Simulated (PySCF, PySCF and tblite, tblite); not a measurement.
# Piperidine (C₅H₁₁N): conformers and averaged spectra, part 2 of 2

PySCF and tblite. Atoms count from 0. The steps go on from the part before.

## (9) Couplings, conformer 1: B3LYP/pcSseg-1+pcJ-1

What the job is given:

```
{"job": {"xc": "B3LYP", "basis": {"default": "pcSseg-1", "H": "pcJ-1"}, "nuclei": ["H", "F", "P", "Si", "B"], "kind": "j"}, "charge": 0, "multiplicity": 1}
C     -0.343062     1.086135    -0.724390
C     -1.370282     0.305036     0.090462
C     -0.934437    -1.151899     0.250411
N      0.405303    -1.311333     0.784066
C      1.394302    -0.563120     0.031078
C      1.056002     0.918454    -0.137933
H     -0.617985     2.151897    -0.783349
H     -0.345222     0.707540    -1.763357
H     -2.367230     0.358842    -0.378758
H     -1.469529     0.762776     1.092218
H     -1.641498    -1.704892     0.890029
H     -0.964069    -1.645605    -0.739344
H      0.421631    -1.013114     1.757869
H      1.479006    -1.028095    -0.969334
H      2.378296    -0.688354     0.511653
H      1.810030     1.415302    -0.771611
H      1.101749     1.412459     0.850381
```

Log:

```text
coarse grid: 13312 points
cycle   1  E = -251.7894952484  dE =  5.248e-01  |g| = 4.615e-01  |ddm| = 3.071e+00
cycle   2  E = -251.7584285992  dE =  3.107e-02  |g| = 5.944e-01  |ddm| = 1.074e+00
cycle   3  E = -251.8461603974  dE = -8.773e-02  |g| = 6.339e-02  |ddm| = 6.368e-01
cycle   4  E = -251.8469239605  dE = -7.636e-04  |g| = 1.522e-02  |ddm| = 7.164e-02
cycle   5  E = -251.8469519259  dE = -2.797e-05  |g| = 1.053e-02  |ddm| = 2.276e-02
cycle   6  E = -251.8469758489  dE = -2.392e-05  |g| = 7.886e-04  |ddm| = 9.040e-03
cycle   7  E = -251.8469759752  dE = -1.263e-07  |g| = 2.814e-04  |ddm| = 7.637e-04
final grid: 126128 points
cycle   8  E = -251.8950082814  dE = -5.019e-05  |g| = 5.929e-03  |ddm| = 3.094e-02
cycle   9  E = -251.8950017275  dE =  6.554e-06  |g| = 7.843e-03  |ddm| = 1.236e-02
cycle  10  E = -251.8950172026  dE = -1.548e-05  |g| = 4.588e-04  |ddm| = 7.221e-03
cycle  11  E = -251.8950172433  dE = -4.073e-08  |g| = 1.314e-04  |ddm| = 5.775e-04
cycle  12  E = -251.8950172456  dE = -2.313e-09  |g| = 8.081e-05  |ddm| = 1.514e-04
cycle  13  E = -251.8950172469  dE = -1.301e-09  |g| = 5.537e-06  |ddm| = 6.719e-05
cycle  14  E = -251.8950172469  dE = -5.798e-12  |g| = 2.671e-06  |ddm| = 7.333e-06
converged SCF energy = -251.8950172469

Indirect spin-spin couplings (Hz)
  i      j    bonds     total        FC       PSO       DSO        SD
  6 H    7 H    2    -14.836   -14.821     1.876    -1.891         -
  6 H    8 H    3      3.288     3.406     0.327    -0.445         -
  6 H    9 H    3      4.185     4.246     0.113    -0.173         -
  6 H   10 H    4      1.883     2.110     1.494    -1.721         -
  6 H   11 H    4     -0.736    -0.508     1.284    -1.512         -
  6 H   13 H    4     -0.736    -0.508     1.284    -1.512         -
  6 H   14 H    4      1.881     2.108     1.493    -1.721         -
  6 H   15 H    3      3.291     3.409     0.326    -0.444         -
  6 H   16 H    3      4.181     4.242     0.113    -0.173         -
  7 H    8 H    3      4.215     4.261     0.094    -0.140         -
  7 H    9 H    3     14.023    14.417     2.246    -2.640         -
  7 H   10 H    4     -0.562    -0.314     1.276    -1.524         -
  7 H   11 H    4     -0.173    -0.344    -1.182     1.354         -
  7 H   12 H    5     -0.336    -0.019     1.461    -1.778         -
  7 H   13 H    4     -0.172    -0.344    -1.182     1.353         -
  7 H   14 H    4     -0.562    -0.314     1.276    -1.524         -
  7 H   15 H    3      4.209     4.255     0.096    -0.142         -
  7 H   16 H    3     14.030    14.424     2.246    -2.640         -
  8 H    9 H    2    -14.725   -14.733     1.901    -1.893         -
  8 H   10 H    3      1.963     2.055     0.294    -0.387         -
  8 H   11 H    3      3.148     3.169     0.086    -0.107         -
  8 H   12 H    4     -0.913    -0.642     1.419    -1.689         -
  8 H   13 H    5     -0.203     0.002     0.902    -1.107         -
  8 H   14 H    5      0.668     0.956     1.500    -1.789         -
  8 H   15 H    4      1.141     1.371     1.479    -1.709         -
  8 H   16 H    4     -0.646    -0.416     1.294    -1.524         -
  9 H   10 H    3      4.705     4.753     0.102    -0.150         -
  9 H   11 H    3     13.436    13.847     2.230    -2.641         -
  9 H   12 H    4     -0.181    -0.301    -1.119     1.240         -
  9 H   13 H    5     -0.284    -0.001     1.308    -1.590         -
  9 H   15 H    4     -0.646    -0.416     1.294    -1.523         -
  9 H   16 H    4     -0.162    -0.322    -1.121     1.282         -
 10 H   11 H    2    -16.087   -16.011     1.714    -1.790         -
 10 H   12 H    3      3.775     3.829     0.173    -0.227         -
 10 H   13 H    4     -0.306    -0.028     1.385    -1.663         -
 10 H   14 H    4      0.694     0.950     1.623    -1.879         -
 10 H   15 H    5      0.667     0.955     1.500    -1.789         -
 11 H   12 H    3     14.885    15.348     2.999    -3.462         -
 11 H   14 H    4     -0.306    -0.028     1.385    -1.663         -
 11 H   15 H    5     -0.203     0.002     0.903    -1.107         -
 11 H   16 H    5     -0.284    -0.002     1.308    -1.590         -
 12 H   13 H    3     14.882    15.345     2.999    -3.462         -
 12 H   14 H    3      3.780     3.833     0.173    -0.226         -
 12 H   15 H    4     -0.913    -0.643     1.419    -1.689         -
 12 H   16 H    4     -0.182    -0.303    -1.121     1.242         -
 13 H   14 H    2    -16.084   -16.007     1.714    -1.791         -
 13 H   15 H    3      3.143     3.165     0.087    -0.109         -
 13 H   16 H    3     13.435    13.847     2.230    -2.641         -
 14 H   15 H    3      1.964     2.057     0.294    -0.386         -
 14 H   16 H    3      4.708     4.756     0.101    -0.149         -
 15 H   16 H    2    -14.731   -14.739     1.900    -1.892         -
```

Run time: 29 s. Hardware: 1 thread of Arm Neoverse V2, shared host; peak memory 0.95 GiB.

In short: HOMO -5.90 eV, LUMO 1.06 eV; dipole 1.15 D.

## (10) Couplings, conformer 2: B3LYP/pcSseg-1+pcJ-1

What the job is given:

```
{"job": {"xc": "B3LYP", "basis": {"default": "pcSseg-1", "H": "pcJ-1"}, "nuclei": ["H", "F", "P", "Si", "B"], "kind": "j"}, "charge": 0, "multiplicity": 1}
C     -0.342506     1.311034     0.034066
C      1.080490     0.806432     0.252342
C      1.356953    -0.411414    -0.618769
N      0.372731    -1.439026    -0.351674
C     -0.977546    -1.013615    -0.654203
C     -1.349304     0.179501     0.215668
H     -0.430146     1.710613    -0.993131
H     -0.568690     2.148136     0.714371
H      1.210210     0.515832     1.308746
H      1.815084     1.599490     0.037768
H      1.359580    -0.088273    -1.687352
H      2.360933    -0.812316    -0.405402
H      0.600513    -2.292913    -0.852068
H     -1.667976    -1.851641    -0.466430
H     -1.105783    -0.724135    -1.724722
H     -1.351997    -0.145371     1.270059
H     -2.369545     0.519695    -0.025151
```

Log:

```text
coarse grid: 13312 points
cycle   1  E = -251.7891341745  dE =  5.442e-01  |g| = 4.711e-01  |ddm| = 3.089e+00
cycle   2  E = -251.7431589264  dE =  4.598e-02  |g| = 6.513e-01  |ddm| = 1.121e+00
cycle   3  E = -251.8477451069  dE = -1.046e-01  |g| = 5.791e-02  |ddm| = 6.866e-01
cycle   4  E = -251.8483222469  dE = -5.771e-04  |g| = 2.135e-02  |ddm| = 6.603e-02
cycle   5  E = -251.8484015773  dE = -7.933e-05  |g| = 9.899e-03  |ddm| = 2.624e-02
cycle   6  E = -251.8484221385  dE = -2.056e-05  |g| = 7.764e-04  |ddm| = 8.792e-03
cycle   7  E = -251.8484222694  dE = -1.308e-07  |g| = 3.099e-04  |ddm| = 1.084e-03
final grid: 126128 points
cycle   8  E = -251.8961201778  dE = -4.476e-05  |g| = 6.286e-03  |ddm| = 2.586e-02
cycle   9  E = -251.8961111527  dE =  9.025e-06  |g| = 8.736e-03  |ddm| = 1.329e-02
cycle  10  E = -251.8961302130  dE = -1.906e-05  |g| = 4.743e-04  |ddm| = 7.943e-03
cycle  11  E = -251.8961302497  dE = -3.676e-08  |g| = 2.235e-04  |ddm| = 6.015e-04
cycle  12  E = -251.8961302589  dE = -9.118e-09  |g| = 6.948e-05  |ddm| = 2.244e-04
cycle  13  E = -251.8961302598  dE = -9.969e-10  |g| = 4.286e-06  |ddm| = 7.118e-05
converged SCF energy = -251.8961302598

Indirect spin-spin couplings (Hz)
  i      j    bonds     total        FC       PSO       DSO        SD
  6 H    7 H    2    -14.662   -14.649     1.887    -1.900         -
  6 H    8 H    3     14.242    14.633     2.261    -2.652         -
  6 H    9 H    3      4.354     4.401     0.086    -0.132         -
  6 H   10 H    4     -0.170    -0.343    -1.194     1.367         -
  6 H   11 H    4     -0.626    -0.379     1.290    -1.538         -
  6 H   13 H    4     -0.627    -0.380     1.290    -1.538         -
  6 H   14 H    4     -0.173    -0.346    -1.195     1.368         -
  6 H   15 H    3     14.246    14.637     2.261    -2.652         -
  6 H   16 H    3      4.353     4.400     0.086    -0.133         -
  7 H    8 H    3      4.246     4.305     0.126    -0.186         -
  7 H    9 H    3      3.085     3.200     0.335    -0.451         -
  7 H   10 H    4     -0.696    -0.468     1.280    -1.508         -
  7 H   11 H    4      1.227     1.455     1.498    -1.726         -
  7 H   12 H    5      0.245     0.551     1.748    -2.054         -
  7 H   13 H    4      1.227     1.455     1.498    -1.726         -
  7 H   14 H    4     -0.697    -0.469     1.280    -1.508         -
  7 H   15 H    3      4.243     4.303     0.126    -0.186         -
  7 H   16 H    3      3.086     3.202     0.336    -0.451         -
  8 H    9 H    2    -14.075   -14.048     1.951    -1.978         -
  8 H   10 H    3     12.561    12.958     2.244    -2.642         -
  8 H   11 H    3      4.641     4.682     0.045    -0.086         -
  8 H   12 H    4     -0.645    -0.361     1.557    -1.840         -
  8 H   13 H    5     -0.152     0.065     0.949    -1.166         -
  8 H   14 H    5     -0.312    -0.040     1.325    -1.597         -
  8 H   16 H    4     -0.639    -0.406     1.302    -1.535         -
  9 H   10 H    3      2.737     2.759     0.030    -0.052         -
  9 H   11 H    3      2.917     3.014     0.270    -0.367         -
  9 H   12 H    4      1.731     2.014     1.792    -2.075         -
  9 H   13 H    5      0.289     0.574     1.519    -1.804         -
  9 H   14 H    5     -0.251    -0.053     0.905    -1.103         -
  9 H   15 H    4     -0.638    -0.405     1.302    -1.535         -
  9 H   16 H    4      1.468     1.694     1.492    -1.718         -
 10 H   11 H    2    -12.025   -11.960     1.744    -1.809         -
 10 H   12 H    3      0.979     1.153     0.618    -0.792         -
 10 H   13 H    4     -0.929    -0.651     1.363    -1.641         -
 10 H   14 H    4      0.571     0.384    -1.286     1.473         -
 10 H   15 H    5     -0.312    -0.040     1.325    -1.597         -
 10 H   16 H    5     -0.251    -0.053     0.905    -1.103         -
 11 H   12 H    3      3.869     3.958     0.210    -0.299         -
 11 H   13 H    4      0.849     1.107     1.624    -1.882         -
 11 H   14 H    4     -0.929    -0.651     1.363    -1.641         -
 11 H   15 H    5     -0.152     0.065     0.949    -1.166         -
 11 H   16 H    5      0.289     0.574     1.519    -1.804         -
 12 H   13 H    3      3.872     3.961     0.210    -0.299         -
 12 H   14 H    3      0.979     1.153     0.618    -0.793         -
 12 H   15 H    4     -0.645    -0.361     1.557    -1.840         -
 12 H   16 H    4      1.730     2.013     1.792    -2.075         -
 13 H   14 H    2    -12.016   -11.950     1.744    -1.810         -
 13 H   15 H    3      4.638     4.679     0.045    -0.086         -
 13 H   16 H    3      2.921     3.018     0.270    -0.366         -
 14 H   15 H    3     12.558    12.955     2.244    -2.642         -
 14 H   16 H    3      2.733     2.755     0.031    -0.053         -
 15 H   16 H    2    -14.084   -14.057     1.950    -1.977         -
```

Run time: 28 s. Hardware: 1 thread of Arm Neoverse V2, shared host; peak memory 0.95 GiB.

Key values: HOMO -6.05 eV, LUMO 1.09 eV; dipole 0.82 D.

## (11) Boltzmann average: properties at PBE0/pcSseg-1 in chloroform

What the job is given:

```
{"job": {"study": "conf", "smiles": "C1CCNCC1", "search": {"seed": 5804, "n_embed": 90, "ff_keep": 14, "window": 3.0, "nmax": 8, "temps": [200, 250, 298.15, 350, 400], "t_ref": 298.15, "order": 0.002, "geom": true}, "level": {"nmr": {"xc": "PBE0", "basis": "pcSseg-1", "solvent": "chloroform"}, "sp": {"xc": "PBE0", "basis": "def2-TZVP", "solvent": "chloroform"}, "j": {"xc": "B3LYP", "basis": {"default": "pcSseg-1", "H": "pcJ-1"}, "nuclei": ["H", "F", "P", "Si", "B"], "top": 4}}, "kind": "conf"}, "charge": 0, "multiplicity": 1}
C     -0.342506     1.311034     0.034066
C      1.080490     0.806432     0.252342
C      1.356953    -0.411414    -0.618769
N      0.372731    -1.439026    -0.351674
C     -0.977546    -1.013615    -0.654203
C     -1.349304     0.179501     0.215668
H     -0.430146     1.710613    -0.993131
H     -0.568690     2.148136     0.714371
H      1.210210     0.515832     1.308746
H      1.815084     1.599490     0.037768
H      1.359580    -0.088273    -1.687352
H      2.360933    -0.812316    -0.405402
H      0.600513    -2.292913    -0.852068
H     -1.667976    -1.851641    -0.466430
H     -1.105783    -0.724135    -1.724722
H     -1.351997    -0.145371     1.270059
H     -2.369545     0.519695    -0.025151
```

Log:

```text
conformer  sym    E(xTB)   E(DFT)   G(298.15 K)  weight  dipole/D
    1     Cs      0.000    0.361    0.641   0.2532    1.418
    2     Cs      1.278    0.000    0.000   0.7468    1.030

mean shielding (ppm) by class
class atoms           200 K      250 K   298.15 K      350 K      400 K
  0 C  0            157.108    157.122    157.132    157.141    157.147
  1 C  1,5          155.463    155.395    155.345    155.302     155.27
  2 C  2,4           135.48    135.496    135.507    135.517    135.524
  3 N  3            211.941    212.139    212.285    212.408    212.501
  4 H  6,7           29.888     29.878      29.87     29.864     29.859
  5 H  8,9,15        29.929     29.936     29.941     29.946     29.949
  6 H  10,11,13      28.597     28.596     28.596     28.595     28.595
  7 H  12            30.603     30.634     30.657     30.676     30.691
```

The search (ETKDG and KDG, MMFF94s, GFN2-xTB) embedded 90 structures, kept 5 distinct ones after the force field and 2 after xTB; 2 were carried on (window 3.0 kcal/mol at the search's own energies). Energies: PBE0/def2-TZVP in chloroform with D3(BJ).

Conformer by conformer (298 K):

```
no.  group  mirror pair  ΔE xTB  ΔE DFT    ΔG  weight (%)  μ (D)     A, B, C (GHz)
  1     Cs           no    0.00    0.36  0.64        25.3   1.42  4.53, 4.43, 2.55
  2     Cs           no    1.28    0.00  0.00        74.7   1.03  4.56, 4.48, 2.56
```

Energies in kcal/mol. ΔG holds xTB vibrations and rotation, symmetry numbers and mirror pairs.

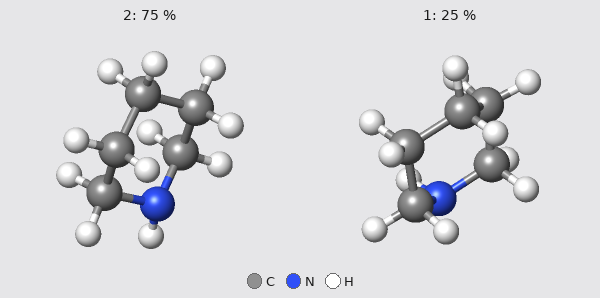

The conformers with their weights.

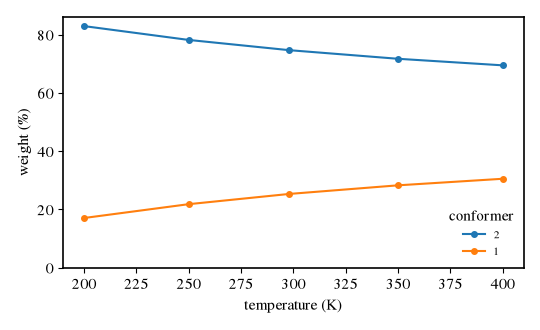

Weights against temperature.

Other ways of weighting, at the same temperature:

```
                      scheme    2   1  mean μ (D)
             DFT free energy   75  25        1.13
DFT energy, symmetry counted   65  35        1.17
            DFT energy alone   65  35        1.17
xTB energy, symmetry counted   10  90        1.38
             xTB free energy   16  84        1.36
       lowest conformer only  100   0        1.03
               equal weights   50  50        1.22
```

Shifts against references run at the same level (13C TMS 185.2, 15N NH3 267.8, 1H TMS 31.25 ppm of shielding), by class of atoms, at 298 K:

```
             atoms                         environment  no. 2  no. 1  average
            C2, C4                 sp3 CH2 bonded to N   49.7   49.4     49.7
            C1, C5                   sp3 CH2 in a ring   29.5   30.9     29.8
                C0                   sp3 CH2 in a ring   28.1   27.8     28.0
H10, H11, H13, H14  hydrogen on an sp3 CH2 bonded to N   2.65   2.66     2.65
            H6, H7    hydrogen on an sp3 CH2 in a ring   1.32   1.53     1.38
  H8, H9, H15, H16    hydrogen on an sp3 CH2 in a ring   1.34   1.20     1.31
               H12       hydrogen on an amine nitrogen   0.75   0.10     0.59
                N3                      amine nitrogen   56.6   52.4     55.5
```

Couplings (Hz, B3LYP/pcSseg-1+pcJ-1; one pair named for each class, the eight largest averages at most for each number of bonds), from conformers that hold 100 % of the weight:

```
   pair  bonds  no. 2  no. 1  average
  H6–H7      2  -14.7  -14.8    -14.7
  H8–H9      2  -14.1  -14.7    -14.2
H10–H11      2  -12.0  -16.1    -13.1
  H6–H8      3    8.7    8.7      8.7
 H8–H10      3    7.7    7.7      7.7
  H6–H9      3    4.3    4.2      4.3
H10–H12      3    2.4    9.3      4.2
 H8–H11      3    3.7    3.9      3.8
H10–H13      4   -0.9   -0.3     -0.8
 H8–H15      4    0.7    0.5      0.7
 H6–H11      4   -0.7   -0.7     -0.7
 H8–H16      4   -0.6   -0.7     -0.6
H10–H14      4    0.7    0.3      0.6
 H6–H10      4    0.5    0.8      0.6
```

Effective distances for nuclear Overhauser effects, ⟨r⁻⁶⟩^(−1/6) as a mean over all pairs of two classes, so longer than the nearest pair where a class holds remote atoms (Å): H10···H12 2.43; H6···H8 2.58; H8···H10 2.85; H6···H10 3.19; H8···H12 3.41.

## (12) Summary of results

What follows sums up all 2 parts.

```
                                         quantity                                                value
                                       conformers  2; the first in weight is no. 2 (Cs), 75 % at 298 K
                          root-mean-square dipole                                               1.14 D
averaged 13C shifts (PBE0/pcSseg-1 in chloroform)                                 49.7, 29.8, 28.0 ppm
 averaged 1H shifts (PBE0/pcSseg-1 in chloroform)                           2.65, 1.38, 1.31, 0.59 ppm
```

In words: Conformer 2 leads with 75 % at 298 K, and its share goes from 83 % at 200 K to 69 % at 400 K. xTB puts no. 1 lowest, DFT no. 2. Among conformers over 5 %, H12 differs by 0.65 ppm, while the average moves by 0.09 ppm from 200 to 400 K. Among vicinal couplings, H10–H12 differs most between the conformers listed (2.4 for no. 2, 9.3 for no. 1; average 4.2 Hz). Protons on O, N, S or Se exchange and bind to solvent, so their values hold for the lone molecule only.
